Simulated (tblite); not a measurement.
# Frequency calculation, with input and output: BHF3 (charge +1)

- system: BHF3, charge +1, SMILES FB(F)[FH+]
- method: GFN2-xTB harmonic vibrations, gas phase (tblite 0.8.0)

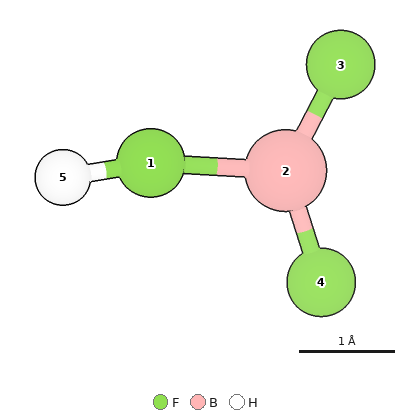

The structure (ball-and-stick view, seen at a tilt; atoms are numbered from 1 in the order of the input).

## Input file
```
{"job": {"kind": "ir", "xc": "GFN2-xTB", "basis": "xTB"}, "charge": 1, "multiplicity": 1}
F      1.189112    -0.308475    -0.322674
B     -0.209903     0.096824    -0.029162
F     -1.008993    -0.872207     0.044329
F     -0.350000     1.343154     0.093747
H      2.141522    -0.369987    -0.505885
```

The first line tells a small driver script what to run in tblite; the rest is the geometry in Å.

Hardware: 1 CPU thread, shared host.

Launch command:
```bash
OMP_NUM_THREADS=1 python <driver script> task.json out
```

## The program's output
```
mode    cm-1     km/mol
  1     133.6    350.03
  2     254.7    349.11
  3     360.3     55.52
  4     376.5     50.74
  5     468.6    192.34
  6     544.7    196.99
  7    1114.2    261.77
  8    1711.6    577.19
  9    3106.8    573.32
ZPE 48.275  H(298)-E 64.236  G(298)-E -24.114 kJ/mol  S 296.32 J/(mol K)
```

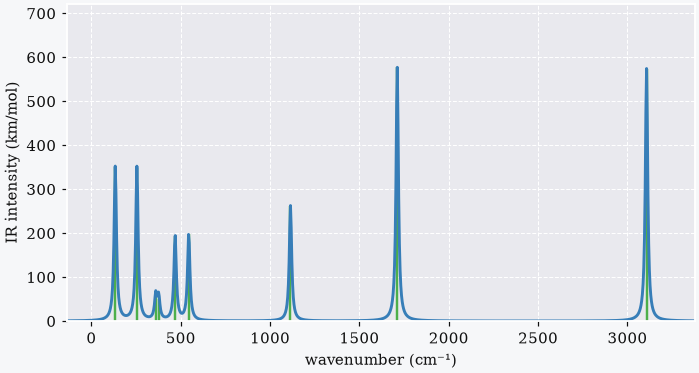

Harmonic infrared spectrum, unscaled: sticks (degenerate modes added up, dark ones marked on the axis) with a Lorentzian envelope of 16 cm⁻¹ full width, scaled to the tallest stick. 9 modes from 134 to 3107 cm⁻¹, none imaginary. The strongest line is at 1712 cm⁻¹ (577 km/mol). All modes, in cm⁻¹ (km/mol): 134 (350), 255 (349), 360 (56), 376 (51), 469 (192), 545 (197), 1114 (262), 1712 (577), 3107 (573).

## Summary

- outcome: converged
- total energy: −421.5297 eV
- zero-point energy: 11.5380 kcal/mol
- peak memory: 0.3 GiB

Cost: the GFN2-xTB harmonic vibrations run behind this (5 atoms in its input) took 0.17 s on one thread of Arm Neoverse N1. The machine was shared with other jobs, which can slow a run.
